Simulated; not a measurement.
## Current across vacuum gaps: Nb(100) / 4.75 Å vacuum / Nb(100) and others

The current across several gaps between the same faces, first Nb(100) / 4.75 Å vacuum / Nb(100).

Main program and level: unnamed code; plane-wave DFT, PBE, PAW files; density and current solved under bias between two reservoirs (Landauer), atoms on ideal sites; PAW set soft_1.

## (1) The starting structure

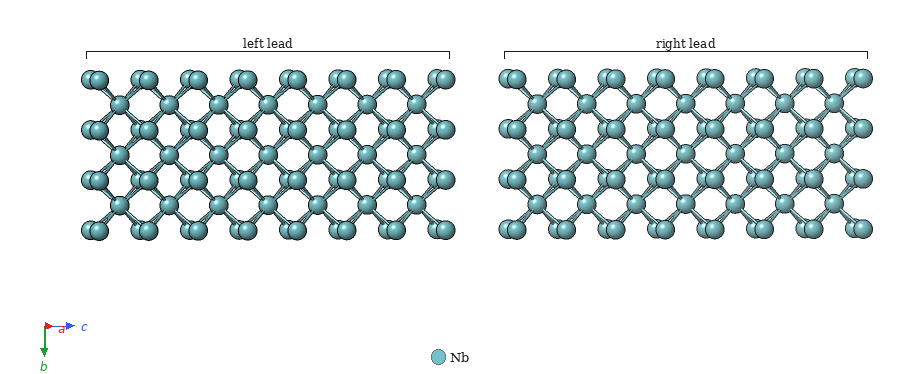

The starting structure, seen from the side, with the c axis across the page (niobium teal). 1×3×1 cells are drawn. Some periodic images of atoms are drawn too.

The cell holds 30 atoms: 30 Nb. Cell: a = 3.306 Å, b = 3.306 Å, c = 65.038 Å, α = 90.0°, β = 90.0°, γ = 90.0°. It derives from Nb. Regions: left lead, 15 atoms (15 Nb); right lead, 15 atoms (15 Nb). Vacuum lies along c.

## (2) Gap of 4.75 Å

The density is solved on a 6×6 mesh with one point along the slab's normal, since vacuum closes the cell; the transmission takes a finer 14×14 mesh, because tunnelling weighs small parts of the zone. The current is taken at 300 K, and the energy step of 0.036 eV resolves that Fermi function; the density is filled with the wider smearing of 0.1 eV, which the coarser mesh needs. The outer part of each lead acts as a reservoir.

input.yaml

```yaml
crystal:
  lattice:
    - [3.3063, 0.0, 0.0]
    - [0.0, 3.3063, 0.0]
    - [0.0, 0.0, 65.0382]
  atoms:
    - { symbol: Nb, position: [0.0, 0.0, 0.1076290549] }
    - { symbol: Nb, position: [0.5, 0.5, 0.1330471938] }
    - { symbol: Nb, position: [0.0, 0.0, 0.1584653327] }
    - { symbol: Nb, position: [0.5, 0.5, 0.1838834716] }
    - { symbol: Nb, position: [0.0, 0.0, 0.2093016104] }
    - { symbol: Nb, position: [0.5, 0.5, 0.2347197493] }
    - { symbol: Nb, position: [0.0, 0.0, 0.2601378882] }
    - { symbol: Nb, position: [0.5, 0.5, 0.2855560271] }
    - { symbol: Nb, position: [0.0, 0.0, 0.310974166] }
    - { symbol: Nb, position: [0.5, 0.5, 0.3363923048] }
    - { symbol: Nb, position: [0.0, 0.0, 0.3618104437] }
    - { symbol: Nb, position: [0.5, 0.5, 0.3872285826] }
    - { symbol: Nb, position: [0.0, 0.0, 0.4126467215] }
    - { symbol: Nb, position: [0.5, 0.5, 0.4380648603] }
    - { symbol: Nb, position: [0.0, 0.0, 0.4634829992] }
    - { symbol: Nb, position: [0.0, 0.0, 0.5365170008] }
    - { symbol: Nb, position: [0.5, 0.5, 0.5619351397] }
    - { symbol: Nb, position: [0.0, 0.0, 0.5873532785] }
    - { symbol: Nb, position: [0.5, 0.5, 0.6127714174] }
    - { symbol: Nb, position: [0.0, 0.0, 0.6381895563] }
    - { symbol: Nb, position: [0.5, 0.5, 0.6636076952] }
    - { symbol: Nb, position: [0.0, 0.0, 0.689025834] }
    - { symbol: Nb, position: [0.5, 0.5, 0.7144439729] }
    - { symbol: Nb, position: [0.0, 0.0, 0.7398621118] }
    - { symbol: Nb, position: [0.5, 0.5, 0.7652802507] }
    - { symbol: Nb, position: [0.0, 0.0, 0.7906983896] }
    - { symbol: Nb, position: [0.5, 0.5, 0.8161165284] }
    - { symbol: Nb, position: [0.0, 0.0, 0.8415346673] }
    - { symbol: Nb, position: [0.5, 0.5, 0.8669528062] }
    - { symbol: Nb, position: [0.0, 0.0, 0.8923709451] }
kpoints:
  mp_grid: { grid: [6, 6, 1] }
hamiltonian:
  xc: pbe
  pseudopotentials: { kind: paw, paw: { folder: soft_1 } }
scf:
  occupations: { method: fermi_dirac, width: 0.1 }
  max_iter: 80
output:
  current_voltage:
    leads: [[6, 8], [21, 23]]
    bias: [0.6]
    kmesh: [14, 14]
    de: 0.036
    electrode_ends: [14, 15]
  write_potential: true
  write_density: true
  volumetric_format: npy
  elf: true
```

The run is started by

```console
$ dft run input.yaml --threads 4 --pin off --max-ram 15360MiB --backend cpu --events-out ev --progress --plain --runs-dir out
```

Numbers of over 12 decimals in the logs are rounded to 6 here.

What it wrote:

```text
Engine: dft, aarch64-unknown-linux-gnu
Pseudopotentials: kind: paw
Pseudopotential: Nb, paw, valence charge 13, recommended cutoff 420 eV (normal), soft_1/Nb.paw
Functional definition: PBE
  parameter kappa = 0.804
  parameter beta = 0.066725
  exchange = pbe_x(kappa = kappa, mu = beta*pi^2/3)
  correlation = pbe_c(beta = beta)
Crystal: 30 atoms, lattice volume = 710.973 Å³
Basis set: ecut = 420 eV, 14049 PW (Γ)
Bands: 234, of which v1, the nominal top of the filled ones, is band 195 counted from 1 (194 counted from 0)
Symmetry: 16 space group operations
Space group: P4/mmm (ITA 123), of the structure as read, at distance tolerance 8.9e-5 Å
k-points: 10 of 36
Non-local potential: Nb, projectors of the file, l = 0: 3, l = 1: 2, l = 2: 2, l = 3: 1
PAW form: soft (Blöchl's): semilocal exchange-correlation on the pseudo side does not see the compensation charge
PAW one-centre angular grid: Nb, 590 points (default); XC on 64 Gauss nodes
Initial density: superposition of atomic densities (neutral atoms: chi_scale 0, normalization atom)
Initial wavefunctions: pseudopotential atomic-orbital guess
Functional: x = pbe(κ = 0.804, μ = 0.219515), c = pbe(β = 0.066725)
SCF iter   1: F=—  HF=-136589.624140 eV  |F-HF|=—  |Δ(HF+E_count)|=         —  Δρ=7.92e-2  dr2=8.05e2  ethr=3.10e-3  ⟨swp⟩=7.7  Hψ=10446  notcnv=0
preconditioner: auto → LDOS  [metal: Δε(μ)=0.001 eV  Ē_g=3.873 eV  σ=0.100 eV  W_gap=0.00  n_scr=182 (ndim 8)  ℏωp=17.1 eV  f_vac=0.187  D(μ)=29.22/eV (n_scr^D=256)  β→1.0]
SCF iter   2: F=—  HF=-136583.625437 eV  |F-HF|=—  |Δ(HF+E_count)|=    6.00e0  Δρ=9.06e-2  dr2=2.22e3  ethr=3.10e-3  ⟨swp⟩=13.5  Hψ=15257  notcnv=0  defer=51  recentre
SCF iter   3: F=—  HF=-136569.532958 eV  |F-HF|=—  |Δ(HF+E_count)|=    1.41e1  Δρ=4.21e-2  dr2=3.17e2  ethr=3.10e-3  ⟨swp⟩=9.0  Hψ=9640  notcnv=0  defer=15
SCF iter   4: F=—  HF=-136563.787255 eV  |F-HF|=—  |Δ(HF+E_count)|=    5.75e0  Δρ=7.14e-3  dr2=1.81e1  ethr=3.10e-3  ⟨swp⟩=6.9  Hψ=6132  notcnv=0  defer=24
SCF iter   5: F=—  HF=-136563.549820 eV  |F-HF|=—  |Δ(HF+E_count)|=   2.37e-1  Δρ=3.09e-3  dr2=1.43e0  ethr=3.10e-3  ⟨swp⟩=3.0  Hψ=2732  notcnv=0  defer=9
SCF iter   6: F=—  HF=-136563.508689 eV  |F-HF|=—  |Δ(HF+E_count)|=   4.11e-2  Δρ=1.31e-3  dr2=8.21e-1  ethr=3.66e-4  ⟨swp⟩=4.7  Hψ=4331  notcnv=0  defer=10
SCF iter   7: F=—  HF=-136563.505796 eV  |F-HF|=—  |Δ(HF+E_count)|=   2.89e-3  Δρ=8.47e-4  dr2=3.33e-1  ethr=2.11e-4  ⟨swp⟩=1.6  Hψ=2544  notcnv=0  defer=9
SCF iter   8: F=—  HF=-136563.500899 eV  |F-HF|=—  |Δ(HF+E_count)|=   4.90e-3  Δρ=2.81e-4  dr2=2.32e-2  ethr=8.53e-5  ⟨swp⟩=1.9  Hψ=2570  notcnv=0  defer=9
SCF iter   9: F=—  HF=-136563.500458 eV  |F-HF|=—  |Δ(HF+E_count)|=   4.40e-4  Δρ=6.12e-5  dr2=8.72e-4  ethr=5.96e-6  ⟨swp⟩=2.1  Hψ=3048  notcnv=0  defer=9
SCF iter  10: F=—  HF=-136563.500586 eV  |F-HF|=—  |Δ(HF+E_count)|=   1.27e-4  Δρ=4.26e-5  dr2=3.08e-4  ethr=2.24e-7  ⟨swp⟩=3.6  Hψ=4143  notcnv=0  defer=10
SCF iter  11: F=—  HF=-136563.500580 eV  |F-HF|=—  |Δ(HF+E_count)|=   6.06e-6  Δρ=1.54e-5  dr2=2.93e-5  ethr=7.89e-8  ⟨swp⟩=1.9  Hψ=2543  notcnv=0  defer=10
SCF iter  12: F=—  HF=-136563.501009 eV  |F-HF|=—  |Δ(HF+E_count)|=   4.29e-4  Δρ=3.98e-6  dr2=1.04e-6  ethr=7.52e-9  ⟨swp⟩=2.1  Hψ=3268  notcnv=0  defer=10
SCF iter  13: F=-136563.501009 eV  HF=-136563.501009 eV  |F-HF|=3.65e-8  |Δ(HF+E_count)|=   1.01e-7  Δρ=1.86e-6  dr2=5.00e-8  ethr=2.56e-11  ⟨swp⟩=31.7  Hψ=11957  notcnv=0
the search or the solves at the SCF's close seem to have found levels that the self-consistency loop had missed (the run counts 2). By its estimate they hold under 1e-12 electrons; where the run keeps them, the occupations were computed again with them
SCF 1 converged in 13 iterations: F = -136563.501009 eV  dr2 = 5.00e-8
  greatest PAW one-centre occupation: 0.998 electrons in one spin orbital (limit 2), on the Nb atom at site 16 (counted from 0), in its partial waves of l = 0
bias +0 V, iteration  1: dr2 2.07e-1 eV, mean Fermi level 12.8019 eV
bias +0 V, iteration  2: dr2 1.65e-3 eV, mean Fermi level 12.8017 eV
bias +0 V, iteration  3: dr2 2.91e-4 eV, mean Fermi level 12.8021 eV
bias +0 V, iteration  4: dr2 1.75e-5 eV, mean Fermi level 12.8023 eV
bias +0 V, iteration  5: dr2 1.66e-6 eV, mean Fermi level 12.8023 eV
bias +0 V, iteration  6: dr2 4.35e-8 eV, mean Fermi level 12.8024 eV
bias +0.6 V, iteration  1: dr2 1.93e3 eV, mean Fermi level 12.8198 eV
bias +0.6 V, iteration  2: dr2 8.98e1 eV, mean Fermi level 12.7931 eV
bias +0.6 V, iteration  3: dr2 4.51e0 eV, mean Fermi level 12.7993 eV
bias +0.6 V, iteration  4: dr2 9.44e-2 eV, mean Fermi level 12.7977 eV
bias +0.6 V, iteration  5: dr2 2.11e-3 eV, mean Fermi level 12.7978 eV
bias +0.6 V, iteration  6: dr2 2.14e-4 eV, mean Fermi level 12.7972 eV
bias +0.6 V, iteration  7: dr2 5.92e-5 eV, mean Fermi level 12.7969 eV
bias +0.6 V, iteration  8: dr2 3.15e-6 eV, mean Fermi level 12.7969 eV
bias +0.6 V, iteration  9: dr2 4.34e-7 eV, mean Fermi level 12.7968 eV
bias +0.6 V, iteration 10: dr2 6.84e-8 eV, mean Fermi level 12.7968 eV
transmission: 152 of 1512 steps passed
transmission: 304 of 1512 steps passed
[...]
transmission: 1548 of 1548 steps passed
WARN: The output density's exchange-correlation potential varies sharply where the density is thin. Do not read a vacuum level from v_tot or v_xc, or from such a field of the output density. On a cell that repeats whose density bears no net charge and no dipole along the vacuum's axis use v_es (v_loc + v_h of the components); under efield.dipole_correction with no amplitude use v_es + v_field, which holds any externa [...]
SCF converged after 13 iterations
Free energy (F): -136563.501009 eV
Harris-Foulkes:  -136563.501009 eV  (|F-HF|=3.65e-8)
Internal energy: -136562.185348 eV  (E = F + TS)
E sigma→0 (E₀):  -136562.843179 eV
Entropy (-TS):   -1.315661 eV (-43.855 meV/atom)
Fermi energy:    12.797373 eV
--- Per-component energies (eV) ---
  E_band       = -4006.656345
  E_kinetic    = 11174.156967
  E_local      = -419950.319748  (includes V_loc(G=0)·N_el)
  E_nonlocal   = 2853.083483
  E_hartree    = 205727.438516
  E_xc         = -4960.639398
  E_vxc        = -6004.426028  (∫ρ·V_xc dr)
  E_paw        = -92466.588950  (= ΣΔE_a)
  E_vpaw       = -3533.969088  (= ΣTr[D̂ρ^β])
  E_aug_tail   = 0.001217  (compensation charges beyond the density's cutoff)
  E_ewald      = 161060.682565
  E_smearing   = -1.315661  (= −TS)
  E_closure    = 0.000000  (closes the sum)
  Σ components = -136563.501009   (vs F -136563.501009, Δ=0.00e0)
--- Band table (eV; the first three rows and the last of 10) ---
  k-point 0: bands = [... 191 lower, 13.1260, 13.1260, 13.1560, 13.1560, 13.2212, 13.2212, 13.2235, 13.2235, ... 35 higher]
  k-point 1: bands = [... 191 lower, 12.8560, 12.8571, 12.9157, 12.9397, 13.0178, 13.0462, 13.0742, 13.1521, ... 35 higher]
  k-point 2: bands = [... 191 lower, 12.9361, 13.0043, 13.0056, 13.0098, 13.0398, 13.0483, 13.0566, 13.1504, ... 35 higher]
  k-point 9: bands = [... 191 lower, 12.9864, 13.0035, 13.0035, 13.5492, 13.5492, 13.5705, 13.5705, 14.1418, ... 35 higher]
--- Current–voltage curve ---
  leads      : [6, 8] from 7.00 to 30.14 and [21, 23] from 34.89 to 58.04 Å, reservoirs outside 21.73 and 43.31
  electrodes : end at 30.14 and 34.89 Å
  density    : 394 bands, filled at a thermal energy of 1.000e-1 eV; current at 300 K
  bias (V)   current (A)   every other point   every other energy   edges, levels   drop (V)   electrons moved   misfit (meV)   iterations
        +0      0.0000e0            0.0000e0             0.0000e0        0.0000e0     +0.000            0.00e0           55.7   6
      +0.6     1.0244e-5           8.3193e-6            1.0238e-5       5.2062e-8     +0.558           3.96e-3           68.6   10
  At 0 V the conductance is 2.4686e-5 S, 2.2582e14 S/m².
```

Run time: 17 min. Hardware: 4 threads of Arm Neoverse V1, shared host; peak memory 7.8 GiB.

This step gave:

* free energy: -136563.5010 eV
* energy at zero smearing: -136562.8432 eV
* Fermi energy: 12.80 eV
* conductance at 0 V: 2.26e14 S/m²
* conductance at 0 V per cell: 0.3186 G₀
* current at 0.6 V: 1.02e-5 A
* voltage drop at 0.6 V: 0.5575 V
* cell area: 10.93 Å²
* I/V at the lowest positive bias, per cell: 0.2204 G₀

Cell area 10.932 Å². Current through one cell, I against bias:

```csv
bias (V),"current through one cell, I (μA)"
0.000,0
0.600,10.2
```

Curves for up to five of the biases; the window between the two Fermi levels is ±V/2. Table of transmission per spin, zone mean by energy, zero at the mean Fermi level; read off at these points:

```csv
energy (eV),0 V,0.6 V
-0.576,-,0.135
-0.432,-,0.141
-0.324,-,0.173
-0.180,0.270,0.176
-0.072,0.294,0.178
0.000,0.310,0.273
0.072,0.366,0.325
0.108,0.415,0.284
0.180,0.379,0.238
0.216,0.396,0.216
0.324,-,0.210
0.432,-,0.226
0.576,-,0.174
```

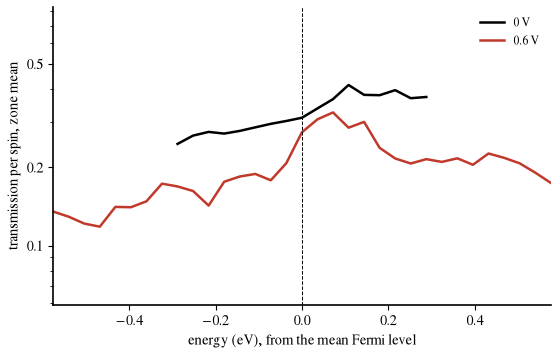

Transmission per spin, zone mean against energy.

Table of open channels of the leads at 0 V, zone mean by energy, zero at the Fermi level:

```csv
energy (eV),channels left,channels right
-0.288,3.34,3.34
-0.252,3.38,3.38
-0.216,3.18,3.18
-0.180,3.06,3.06
-0.144,2.89,2.89
-0.108,2.87,2.87
-0.072,2.85,2.85
-0.036,2.83,2.83
0.000,2.71,2.71
0.036,2.57,2.57
0.072,2.57,2.57
0.108,2.48,2.48
0.144,2.32,2.32
0.180,2.16,2.16
0.216,1.97,1.97
0.252,1.93,1.93
0.288,1.73,1.73
```

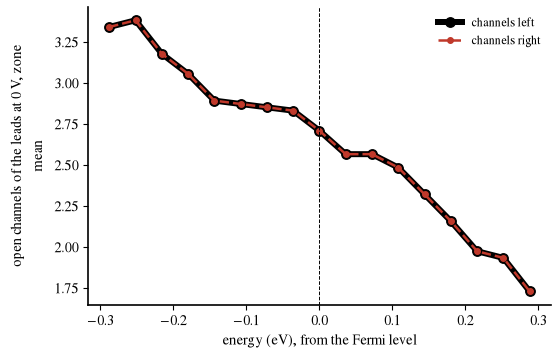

Open channels of the leads at 0 V, zone mean against energy.

Hartree potential energy less that at 0 V, planar mean, 0.6 V against z:

```csv
z (Å),"Hartree potential energy less that at 0 V, planar mean, 0.6 V (eV)"
5,0.292
10,0.294
15,0.290
20,0.273
25,0.274
30,0.231
35,-0.161
40,-0.294
45,-0.291
50,-0.300
55,-0.305
60,-0.304
65,-0.00695
```

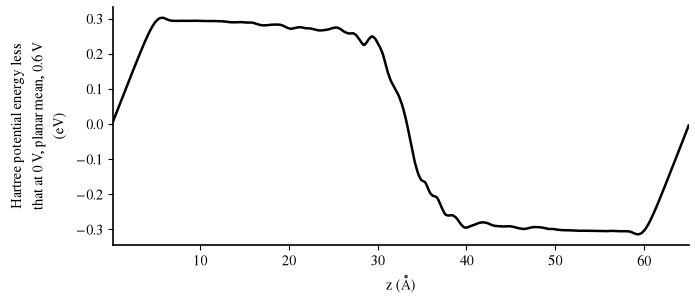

Hartree potential energy less that at 0 V, planar mean, 0.6 V, plotted against z.

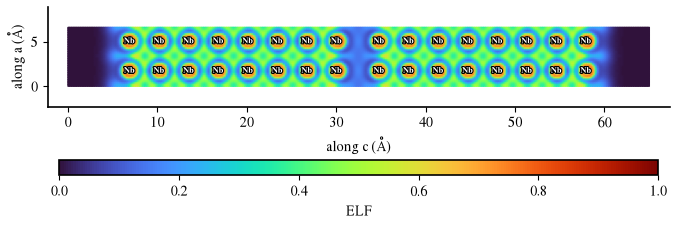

ELF in the ca plane at fractional y = 0.000, with atoms of Nb within 0.2 Å of it. It is the smooth field of the valence electrons, not physical close to the nuclei. The map starts off the cell's origin, so that atoms lie inside it.

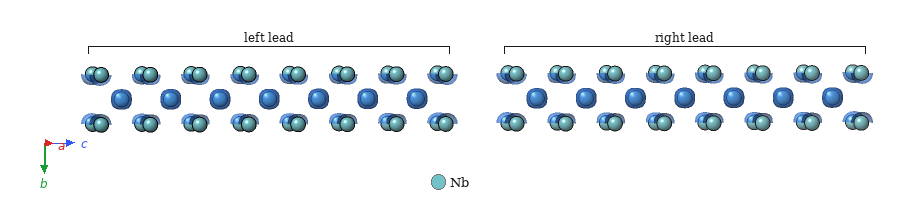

Surface of ELF = 0.68.

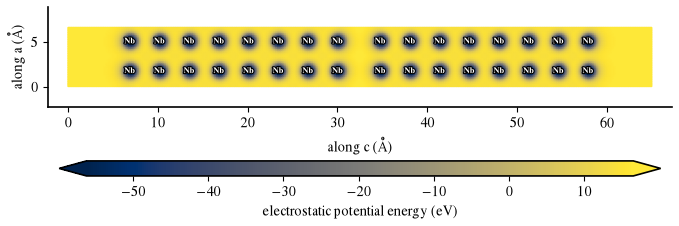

Electrostatic potential energy in the ca plane at fractional y = 0.000, with atoms of Nb within 0.2 Å of it. With pseudopotentials it is smooth inside the atoms' cores, unlike the true potential. The map starts off the cell's origin, so that atoms lie inside it.

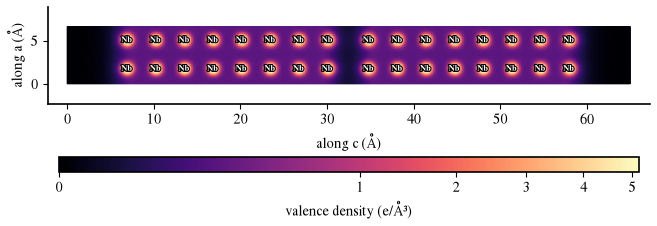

Valence density in the ca plane at fractional y = 0.000, with atoms of Nb within 0.2 Å of it. It is the smooth field of the valence electrons, not physical close to the nuclei. The map starts off the cell's origin, so that atoms lie inside it. The colour scale is stretched toward low values.

I/V at 0.6 V is 0.2204 G0 per cell. The conductance at 0 V is 1.4 times that: the 0 V transmission averaged over ±0.3 eV is 0.33; the step from there to 0.22 is the change of the transmission under bias.

By hand: at 0.6 V the transmission averages 0.222 per spin between −V/2 and V/2, so I ≈ G0 T V = 7.748×10⁻⁵ S × 0.222 × 0.6 V = 1.0e-5 A, against 1.0e-5 A from the program's sum.

## (3) Gap of 6.5 Å, plane to plane

The gap changes to 6.5 Å.

The cell differs from the one that the last finished run ended in (c 65.038 → 66.788 Å).

input.yaml

```yaml
crystal:
  lattice:
    - [3.3063, 0.0, 0.0]
    - [0.0, 3.3063, 0.0]
    - [0.0, 0.0, 66.7882]
  atoms:
    - { symbol: Nb, position: [0.0, 0.0, 0.1048089333] }
    - { symbol: Nb, position: [0.5, 0.5, 0.1295610602] }
    - { symbol: Nb, position: [0.0, 0.0, 0.1543131871] }
    - { symbol: Nb, position: [0.5, 0.5, 0.1790653139] }
    - { symbol: Nb, position: [0.0, 0.0, 0.2038174408] }
    - { symbol: Nb, position: [0.5, 0.5, 0.2285695677] }
    - { symbol: Nb, position: [0.0, 0.0, 0.2533216946] }
    - { symbol: Nb, position: [0.5, 0.5, 0.2780738214] }
    - { symbol: Nb, position: [0.0, 0.0, 0.3028259483] }
    - { symbol: Nb, position: [0.5, 0.5, 0.3275780752] }
    - { symbol: Nb, position: [0.0, 0.0, 0.352330202] }
    - { symbol: Nb, position: [0.5, 0.5, 0.3770823289] }
    - { symbol: Nb, position: [0.0, 0.0, 0.4018344558] }
    - { symbol: Nb, position: [0.5, 0.5, 0.4265865827] }
    - { symbol: Nb, position: [0.0, 0.0, 0.4513387095] }
    - { symbol: Nb, position: [0.0, 0.0, 0.5486612905] }
    - { symbol: Nb, position: [0.5, 0.5, 0.5734134173] }
    - { symbol: Nb, position: [0.0, 0.0, 0.5981655442] }
    - { symbol: Nb, position: [0.5, 0.5, 0.6229176711] }
    - { symbol: Nb, position: [0.0, 0.0, 0.647669798] }
    - { symbol: Nb, position: [0.5, 0.5, 0.6724219248] }
    - { symbol: Nb, position: [0.0, 0.0, 0.6971740517] }
    - { symbol: Nb, position: [0.5, 0.5, 0.7219261786] }
    - { symbol: Nb, position: [0.0, 0.0, 0.7466783054] }
    - { symbol: Nb, position: [0.5, 0.5, 0.7714304323] }
    - { symbol: Nb, position: [0.0, 0.0, 0.7961825592] }
    - { symbol: Nb, position: [0.5, 0.5, 0.8209346861] }
    - { symbol: Nb, position: [0.0, 0.0, 0.8456868129] }
    - { symbol: Nb, position: [0.5, 0.5, 0.8704389398] }
    - { symbol: Nb, position: [0.0, 0.0, 0.8951910667] }
kpoints:
  mp_grid: { grid: [6, 6, 1] }
hamiltonian:
  xc: pbe
  pseudopotentials: { kind: paw, paw: { folder: soft_1 } }
scf:
  occupations: { method: fermi_dirac, width: 0.1 }
  max_iter: 80
output:
  current_voltage:
    leads: [[6, 8], [21, 23]]
    bias: [0.6]
    kmesh: [14, 14]
    de: 0.036
    electrode_ends: [14, 15]
  write_potential: true
  write_density: true
  volumetric_format: npy
```

What it wrote:

```text
[...]
Crystal: 30 atoms, lattice volume = 730.103 Å³
Basis set: ecut = 420 eV, 14399 PW (Γ)
Bands: 234, of which v1, the nominal top of the filled ones, is band 195 counted from 1 (194 counted from 0)
Symmetry: 16 space group operations
[...]
k-points: 10 of 36
[...]
k-point 2: bands = [... 191 lower, 12.5099, 12.5825, 12.5825, 12.5978, 12.6068, 12.6221, 12.6231, 12.7304, ... 35 higher]
  k-point 9: bands = [... 191 lower, 12.5703, 12.5717, 12.5717, 13.1346, 13.1346, 13.1365, 13.1365, 13.7295, ... 35 higher]
--- Current–voltage curve ---
[...]
electrodes : end at 30.14 and 36.64 Å
  density    : 402 bands, filled at a thermal energy of 1.000e-1 eV; current at 300 K
[...]
At 0 V the conductance is 5.8745e-6 S, 5.3739e13 S/m².
[key lines of the parts left out:]
SCF converged after 13 iterations
Free energy (F): -136563.290987 eV
Fermi energy:    12.374665 eV
```

Wall time 16 min (4 threads); peak memory 7.6 GiB; 60 min of CPU time.

Numbers from this step:

```yaml
free_energy: -136563.2910 eV
energy_at_zero_smearing: -136562.6340 eV
fermi_energy: 12.37 eV
conductance_at_0_v: 5.37e13 S/m²
conductance_at_0_v_per_cell: 0.07582 G₀
current_at_0p6_v: 1.98e-6 A
voltage_drop_at_0p6_v: 0.5920 V
i_v_at_the_lowest_positive_bias_per_cell: 0.04264 G₀
```

Cell area 10.932 Å². Table of current through one cell, I by bias:

```csv
bias (V),"current through one cell, I (μA)"
0.000,0
0.600,1.98
```

I/V at 0.6 V is 0.04264 G0 per cell, against 0.2204 at 4.75 Å. The conductance at 0 V is 1.8 times that: the 0 V transmission averaged over ±0.3 eV is 0.076; the step from there to 0.043 is the change of the transmission under bias.

(Continued in part 2 of 2.)

[Logs are printed without paths, hosts, clocks, repeated set-up lines and the standing remarks that a program may print on its own settings, such as how far it seeks lower states.]

[Hosts, paths, dates, database ids (printed as entryN), source tags and the programs' standing remarks are cut or masked in the printed files.]
